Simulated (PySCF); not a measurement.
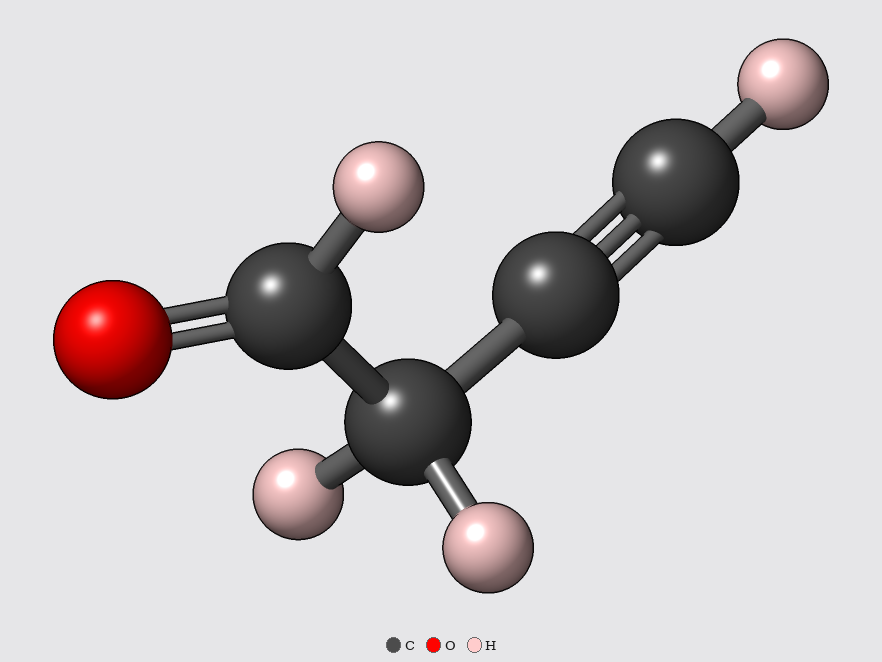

The picture comes from a calculation with PySCF.

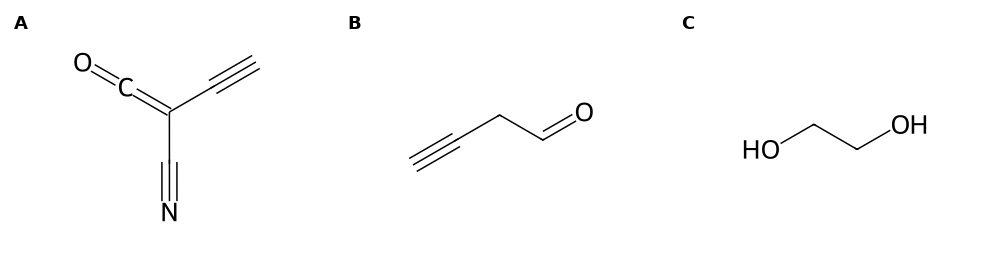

The first picture shows one of the molecules drawn in the second. Which?

B, `C#CCC=O`.

Timing: 3 timed runs behind this (inputs of 8 to 10 atoms) needed 7.4 to 23 s of wall time each, on one thread (processor not recorded).
